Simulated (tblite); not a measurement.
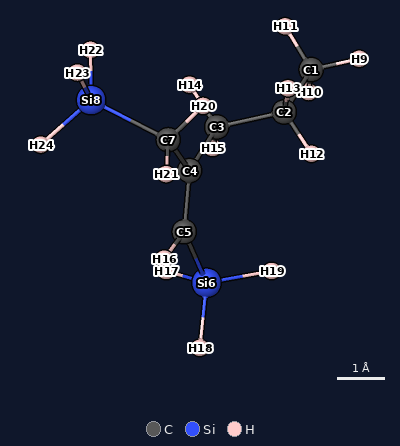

The structure as given in the input (ball-and-stick view, seen at a tilt; atoms are numbered from 1 in the order of the input). Bond lengths as drawn: C–C 1.34 to 1.54 Å, C–H 1.08 to 1.10 Å, C–Si 1.83 to 1.88 Å and H–Si 1.48 to 1.49 Å.

Geometry relaxation, with input and output: C₆H₁₆Si₂ (part 1 of 4)

The run: geometry relaxation of C₆H₁₆Si₂. Method and program: GFN2-xTB geometry optimisation, gas phase (tblite 0.8.0).

It belongs to a series of runs on one base structure; here: H on C replaced by nPr.

**Input file**
```
{"job": {"kind": "relax", "xc": "GFN2-xTB", "basis": "xTB"}, "charge": 0, "multiplicity": 1}
C      3.053900    -0.311000     0.748800
C      1.840600    -0.264900    -0.194200
C      0.557700    -0.006800     0.588100
C     -0.662100     0.075900    -0.343800
C     -1.204400     1.213800    -0.790800
Si    -0.726500     2.962700    -0.508900
C     -1.251900    -1.266200    -0.771000
Si    -2.362500    -2.127900     0.475200
H      3.966200    -0.503900     0.183400
H      3.160900     0.644100     1.278600
H      2.932300    -1.102500     1.495000
H      2.001200     0.508100    -0.936000
H      1.778500    -1.222400    -0.709700
H      0.400200    -0.790500     1.330800
H      0.649800     0.929900     1.166100
H     -2.065300     1.167100    -1.448300
H     -0.986000     3.335800     0.909400
H     -1.513300     3.843200    -1.396600
H      0.722600     3.152000    -0.786200
H     -0.432500    -1.948400    -1.033300
H     -1.836700    -1.129500    -1.684800
H     -1.629200    -2.430600     1.726300
H     -2.847600    -3.409200    -0.086000
H     -3.557800    -1.299200     0.795400
```

The first line tells a small driver script what to run in tblite; the rest is the geometry in Å.

Run on 1 CPU thread, shared host.

Launch command:
```bash
OMP_NUM_THREADS=1 python <driver script> task.json out
```

**Log**
```
step      E/eV     max force
  0    -664.91257    1.347
  1    -664.98670    0.451
  2    -665.00504    0.362
  3    -665.01546    0.289
  4    -665.02860    0.291
  5    -665.03713    0.226
  6    -665.04232    0.171
  7    -665.04532    0.117
  8    -665.04737    0.085
  9    -665.04890    0.078
 10    -665.05080    0.124
 11    -665.05321    0.127
 12    -665.05583    0.129
 13    -665.05806    0.108
 14    -665.05971    0.083
 15    -665.06105    0.079
 16    -665.06236    0.080
 17    -665.06362    0.078
 18    -665.06477    0.093
 19    -665.06580    0.084
 20    -665.06679    0.069
 21    -665.06782    0.076
 22    -665.06890    0.077
 23    -665.06997    0.091
 24    -665.07091    0.079
 25    -665.07171    0.068
 26    -665.07241    0.054
 27    -665.07302    0.058
 28    -665.07346    0.053
 29    -665.07375    0.038
 30    -665.07400    0.032
 31    -665.07428    0.042
 32    -665.07459    0.041
 33    -665.07487    0.038
 34    -665.07510    0.033
 35    -665.07532    0.046
 36    -665.07556    0.045
 37    -665.07576    0.036
 38    -665.07593    0.028
 39    -665.07607    0.028
 40    -665.07625    0.036
 41    -665.07648    0.037
 42    -665.07675    0.040
 43    -665.07701    0.034
 44    -665.07723    0.029
 45    -665.07746    0.032
 46    -665.07770    0.032
 47    -665.07794    0.033
 48    -665.07814    0.027
 49    -665.07831    0.027
 50    -665.07845    0.026
 51    -665.07861    0.034
 52    -665.07878    0.033
 53    -665.07897    0.030
 54    -665.07917    0.030
 55    -665.07936    0.027
 56    -665.07950    0.023
 57    -665.07961    0.025
 58    -665.07971    0.025
 59    -665.07982    0.026
 60    -665.07996    0.030
 61    -665.08010    0.024
 62    -665.08021    0.019
 63    -665.08029    0.022
 64    -665.08037    0.021
 65    -665.08046    0.020
 66    -665.08055    0.020
 67    -665.08062    0.021
 68    -665.08070    0.023
 69    -665.08080    0.020
 70    -665.08090    0.025
 71    -665.08100    0.021
 72    -665.08110    0.024
 73    -665.08121    0.025
 74    -665.08133    0.026
 75    -665.08146    0.029
 76    -665.08159    0.029
 77    -665.08170    0.029
 78    -665.08181    0.024
 79    -665.08192    0.023
 80    -665.08200    0.020
 81    -665.08208    0.020
 82    -665.08217    0.021
 83    -665.08226    0.024
 84    -665.08236    0.020
 85    -665.08245    0.020
 86    -665.08256    0.026
 87    -665.08270    0.030
 88    -665.08285    0.026
 89    -665.08298    0.023
 90    -665.08308    0.021
 91    -665.08318    0.024
 92    -665.08327    0.021
 93    -665.08334    0.014
 94    -665.08338    0.013
 95    -665.08342    0.016
 96    -665.08347    0.020
 97    -665.08352    0.016
 98    -665.08356    0.010
```

**Trajectory as extended XYZ (Å, eV, eV/Å), 34 of the 99 frames kept, from step=0 to step=98**
```
24
Properties=species:S:1:pos:R:3:forces:R:3 step=0 energy=-664.91257
C     3.0539   -0.3110    0.7488   -0.1580   0.1210   0.0430
C     1.8406   -0.2649   -0.1942    0.4380  -0.2300   0.5350
C     0.5577   -0.0068    0.5881   -0.9300   0.5950  -0.2940
C    -0.6621    0.0759   -0.3438   -0.0450  -0.5750   0.1360
C    -1.2044    1.2138   -0.7908   -0.0430  -0.7670  -0.0050
Si   -0.7265    2.9627   -0.5089    0.6790   1.0190   0.5610
C    -1.2519   -1.2662   -0.7710    0.7530   0.6000  -0.3080
Si   -2.3625   -2.1279    0.4752   -0.6460  -0.2390   0.7630
H     3.9662   -0.5039    0.1834   -0.0830   0.0370   0.0830
H     3.1609    0.6441    1.2786   -0.0060  -0.2670  -0.1680
H     2.9323   -1.1025    1.4950    0.0210   0.1500  -0.1620
H     2.0012    0.5081   -0.9360   -0.0840   0.2080  -0.1440
H     1.7785   -1.2224   -0.7097   -0.0770  -0.0640  -0.0920
H     0.4002   -0.7905    1.3308   -0.0260  -0.1940  -0.1590
H     0.6498    0.9299    1.1661   -0.0210  -0.1570  -0.4010
H    -2.0653    1.1671   -1.4483   -0.0410  -0.4550  -0.0370
H    -0.9860    3.3358    0.9094    0.0620  -0.0170  -0.3260
H    -1.5133    3.8432   -1.3966    0.1200  -0.1450   0.1280
H     0.7226    3.1520   -0.7862   -0.3190   0.0360   0.0510
H    -0.4325   -1.9484   -1.0333   -0.0710   0.1210   0.0840
H    -1.8367   -1.1295   -1.6848    0.0630   0.0860   0.0180
H    -1.6292   -2.4306    1.7263   -0.1160   0.0880  -0.2370
H    -2.8476   -3.4092   -0.0860    0.1400   0.2230   0.0310
H    -3.5578   -1.2992    0.7954    0.3910  -0.1750  -0.1000
24
Properties=species:S:1:pos:R:3:forces:R:3 step=3 energy=-665.01546
C     3.0501   -0.3092    0.7506   -0.0760  -0.0020  -0.0330
C     1.8450   -0.2673   -0.1822   -0.1440   0.0100  -0.0730
C     0.5308    0.0024    0.5783    0.0900  -0.0640  -0.0530
C    -0.6670    0.0616   -0.3422   -0.0060   0.0210   0.0000
C    -1.2024    1.2012   -0.7876   -0.0640   0.1630  -0.0270
Si   -0.7047    2.9853   -0.4892   -0.0390  -0.2040  -0.0130
C    -1.2355   -1.2561   -0.7754   -0.1340  -0.1460   0.0880
Si   -2.3789   -2.1321    0.4967    0.1470   0.0570  -0.1100
H     3.9613   -0.5016    0.1879   -0.0180   0.0120  -0.0010
H     3.1612    0.6365    1.2733    0.0080   0.0480   0.0210
H     2.9332   -1.0972    1.4899   -0.0090  -0.0330   0.0400
H     1.9960    0.5116   -0.9356   -0.0650  -0.0070   0.0650
H     1.7748   -1.2226   -0.7112   -0.0380   0.0440   0.0260
H     0.3968   -0.7952    1.3170   -0.0910  -0.0490  -0.1260
H     0.6453    0.9301    1.1456   -0.1170   0.0840  -0.2000
H    -2.0653    1.1396   -1.4494    0.0980  -0.2670   0.0530
H    -0.9832    3.3388    0.9005    0.0170   0.1090   0.1120
H    -1.5056    3.8357   -1.3885    0.1050  -0.0720   0.1060
H     0.7146    3.1568   -0.7844    0.1210   0.1040   0.0000
H    -0.4304   -1.9457   -1.0298    0.0820  -0.0130   0.0400
H    -1.8310   -1.1232   -1.6829    0.0710   0.0570   0.0160
H    -1.6334   -2.4269    1.7190    0.0180   0.0140   0.0590
H    -2.8406   -3.3990   -0.0851    0.0530   0.0490  -0.0160
H    -3.5430   -1.3038    0.7923   -0.0100   0.0830   0.0240
24
Properties=species:S:1:pos:R:3:forces:R:3 step=6 energy=-665.04232
C     3.0397   -0.3085    0.7494    0.0000   0.0090   0.0200
C     1.8331   -0.2668   -0.1838    0.0660  -0.0100  -0.0310
C     0.5228   -0.0003    0.5669    0.0300   0.0100   0.0340
C    -0.6727    0.0590   -0.3435    0.0660  -0.0320  -0.0050
C    -1.2047    1.2013   -0.7853   -0.0230  -0.1690  -0.0130
Si   -0.6937    2.9747   -0.4764   -0.0010  -0.0890   0.0150
C    -1.2368   -1.2638   -0.7698    0.0890   0.0770  -0.0710
Si   -2.3723   -2.1270    0.4986    0.0300   0.0350  -0.0050
H     3.9539   -0.4986    0.1900   -0.0450  -0.0060  -0.0440
H     3.1610    0.6373    1.2722   -0.0570   0.0260   0.0110
H     2.9317   -1.0972    1.4909   -0.0490  -0.0040   0.0120
H     1.9840    0.5144   -0.9288   -0.0250   0.0600  -0.0570
H     1.7669   -1.2195   -0.7107   -0.0280  -0.0470  -0.0520
H     0.3825   -0.8038    1.2932   -0.0540  -0.0020   0.0610
H     0.6268    0.9417    1.1078   -0.0610   0.0320   0.0060
H    -2.0569    1.0896   -1.4463   -0.0640   0.0400  -0.0470
H    -0.9782    3.3548    0.9092    0.0500   0.0320   0.0630
H    -1.4879    3.8227   -1.3705    0.0090   0.0130   0.0030
H     0.7246    3.1734   -0.7823    0.0520   0.0320   0.0410
H    -0.4201   -1.9448   -1.0216   -0.0120   0.0090   0.0390
H    -1.8189   -1.1136   -1.6806   -0.0080  -0.0690  -0.0430
H    -1.6330   -2.4226    1.7230    0.0380   0.0110   0.0780
H    -2.8295   -3.3875   -0.0875    0.0110  -0.0400  -0.0380
H    -3.5343   -1.2952    0.7935   -0.0130   0.0810   0.0240
24
Properties=species:S:1:pos:R:3:forces:R:3 step=9 energy=-665.04890
C     3.0370   -0.3076    0.7503   -0.0140   0.0010  -0.0210
C     1.8342   -0.2671   -0.1876   -0.0340   0.0110   0.0080
C     0.5244   -0.0010    0.5674   -0.0280   0.0000  -0.0060
C    -0.6674    0.0542   -0.3453   -0.0220   0.0000  -0.0590
C    -1.2083    1.1908   -0.7869    0.0030   0.0350  -0.0090
Si   -0.6913    2.9631   -0.4717    0.0250   0.0260   0.0330
C    -1.2312   -1.2620   -0.7742   -0.0130  -0.0770  -0.0040
Si   -2.3677   -2.1224    0.4989   -0.0220  -0.0050   0.0440
H     3.9480   -0.4984    0.1863   -0.0070   0.0000  -0.0020
H     3.1547    0.6399    1.2728   -0.0440  -0.0130  -0.0130
H     2.9260   -1.0972    1.4920   -0.0340   0.0250  -0.0200
H     1.9786    0.5196   -0.9321   -0.0080  -0.0240   0.0000
H     1.7628   -1.2217   -0.7154    0.0060   0.0360  -0.0150
H     0.3744   -0.8045    1.2941    0.0140   0.0520   0.0410
H     0.6165    0.9473    1.1002   -0.0040  -0.0170   0.0300
H    -2.0609    1.0818   -1.4499   -0.0160   0.0270  -0.0110
H    -0.9709    3.3610    0.9164    0.0610  -0.0280  -0.0320
H    -1.4821    3.8200   -1.3652    0.0250  -0.0270   0.0280
H     0.7309    3.1799   -0.7767   -0.0460  -0.0190   0.0590
H    -0.4170   -1.9452   -1.0164    0.0410  -0.0500  -0.0100
H    -1.8161   -1.1187   -1.6848    0.0260  -0.0520  -0.0300
H    -1.6297   -2.4197    1.7307   -0.0120   0.0340  -0.0200
H    -2.8249   -3.3872   -0.0913    0.0360   0.0460   0.0080
H    -3.5320   -1.2851    0.7961    0.0680   0.0190  -0.0010
24
Properties=species:S:1:pos:R:3:forces:R:3 step=12 energy=-665.05583
C     3.0298   -0.3059    0.7469   -0.0600   0.0030  -0.0330
C     1.8291   -0.2654   -0.1909   -0.0880   0.0150  -0.0120
C     0.5193   -0.0008    0.5660   -0.0420   0.0110  -0.0480
C    -0.6652    0.0460   -0.3581   -0.0980   0.0320   0.0240
C    -1.2132    1.1829   -0.7920    0.0040   0.0700  -0.0180
Si   -0.6843    2.9522   -0.4599   -0.0590  -0.0290  -0.0610
C    -1.2243   -1.2733   -0.7816   -0.0230  -0.0600   0.0350
Si   -2.3645   -2.1169    0.5066    0.0890   0.0190  -0.0920
H     3.9386   -0.4982    0.1813    0.0210   0.0140   0.0360
H     3.1373    0.6411    1.2708    0.0140   0.0130  -0.0170
H     2.9113   -1.0923    1.4894   -0.0020  -0.0160  -0.0100
H     1.9698    0.5222   -0.9366   -0.0050  -0.0280   0.0370
H     1.7583   -1.2177   -0.7250   -0.0010   0.0430   0.0250
H     0.3667   -0.7946    1.3041    0.0310   0.0290  -0.0300
H     0.6023    0.9507    1.0965    0.0240  -0.0220  -0.0140
H    -2.0688    1.0791   -1.4566    0.0750   0.0330   0.0410
H    -0.9485    3.3631    0.9215    0.0110  -0.0370   0.0670
H    -1.4698    3.8115   -1.3528   -0.0050  -0.0040   0.0080
H     0.7317    3.1839   -0.7568    0.0570  -0.0440   0.0190
H    -0.4056   -1.9563   -1.0113    0.0030  -0.0500  -0.0130
H    -1.8067   -1.1382   -1.6965    0.0490  -0.0650   0.0120
H    -1.6274   -2.4088    1.7378    0.0030   0.0190   0.0040
H    -2.8120   -3.3780   -0.0946   -0.0040   0.0150   0.0320
H    -3.5156   -1.2666    0.7996    0.0070   0.0380   0.0070
24
Properties=species:S:1:pos:R:3:forces:R:3 step=15 energy=-665.06105
C     3.0186   -0.3040    0.7421   -0.0070   0.0080   0.0280
C     1.8175   -0.2626   -0.1939    0.0220   0.0010  -0.0100
C     0.5094    0.0013    0.5610    0.0000   0.0110   0.0180
C    -0.6736    0.0420   -0.3641    0.0100  -0.0130   0.0480
C    -1.2155    1.1819   -0.7968    0.0020  -0.0340   0.0180
Si   -0.6824    2.9444   -0.4549    0.0370   0.0350   0.0330
C    -1.2185   -1.2856   -0.7855    0.0510   0.0540  -0.0270
Si   -2.3555   -2.1109    0.5057   -0.0130   0.0080   0.0170
H     3.9326   -0.4960    0.1823   -0.0330   0.0190   0.0260
H     3.1255    0.6429    1.2666    0.0140   0.0130  -0.0120
H     2.8997   -1.0901    1.4853   -0.0030  -0.0150  -0.0100
H     1.9625    0.5227   -0.9373   -0.0160   0.0500  -0.0190
H     1.7540   -1.2113   -0.7302   -0.0420  -0.0370  -0.0020
H     0.3647   -0.7840    1.3081   -0.0070  -0.0400  -0.0420
H     0.5950    0.9510    1.0926    0.0050   0.0350  -0.0380
H    -2.0688    1.0829   -1.4595   -0.0110   0.0240  -0.0420
H    -0.9304    3.3580    0.9313   -0.0170  -0.0590   0.0300
H    -1.4628    3.8062   -1.3441   -0.0380   0.0360  -0.0240
H     0.7372    3.1799   -0.7393    0.0340  -0.0600  -0.0050
H    -0.3972   -1.9699   -1.0088   -0.0050   0.0130   0.0210
H    -1.7944   -1.1616   -1.7047    0.0120  -0.0410  -0.0160
H    -1.6254   -2.3980    1.7425    0.0130   0.0130  -0.0040
H    -2.8035   -3.3701   -0.0929   -0.0350  -0.0280   0.0290
H    -3.5003   -1.2494    0.8022    0.0280   0.0080  -0.0150
24
Properties=species:S:1:pos:R:3:forces:R:3 step=18 energy=-665.06477
C     3.0087   -0.3015    0.7417    0.0180   0.0040  -0.0020
C     1.8105   -0.2600   -0.1983    0.0200   0.0060  -0.0010
C     0.5036    0.0040    0.5592    0.0360  -0.0060   0.0060
C    -0.6792    0.0396   -0.3627    0.0460   0.0260  -0.0760
C    -1.2175    1.1801   -0.7979   -0.0180   0.0360   0.0090
Si   -0.6782    2.9427   -0.4490    0.0060   0.0100   0.0090
C    -1.2102   -1.2896   -0.7901   -0.0380  -0.0300   0.0130
Si   -2.3490   -2.1060    0.5050   -0.0330  -0.0310   0.0300
H     3.9245   -0.4917    0.1868    0.0040  -0.0040  -0.0250
H     3.1196    0.6469    1.2623   -0.0220   0.0020   0.0230
H     2.8909   -1.0910    1.4814   -0.0200   0.0160   0.0090
H     1.9548    0.5291   -0.9394   -0.0130  -0.0020  -0.0070
H     1.7447   -1.2106   -0.7331   -0.0210   0.0140   0.0000
H     0.3628   -0.7828    1.3043   -0.0070  -0.0300   0.0030
H     0.5913    0.9567    1.0840   -0.0060   0.0230  -0.0010
H    -2.0678    1.0894   -1.4666    0.0060  -0.0050  -0.0240
H    -0.9208    3.3443    0.9441   -0.0200  -0.0520  -0.0160
H    -1.4629    3.8071   -1.3402    0.0290  -0.0080   0.0440
H     0.7472    3.1666   -0.7279   -0.0220  -0.0480  -0.0100
H    -0.3907   -1.9778   -1.0038    0.0480   0.0350   0.0320
H    -1.7830   -1.1841   -1.7129    0.0070   0.0310  -0.0230
H    -1.6216   -2.3881    1.7451    0.0160   0.0080  -0.0140
H    -2.8034   -3.3683   -0.0860   -0.0270  -0.0010   0.0410
H    -3.4859   -1.2353    0.8017    0.0120   0.0090  -0.0200
```

Timing: the GFN2-xTB geometry optimisation behind this (24 atoms in its input) took 0.93 s of wall time on one thread of Arm Neoverse V1, with a peak memory of 0.18 GiB. The machine was shared with other jobs, which can slow a run.
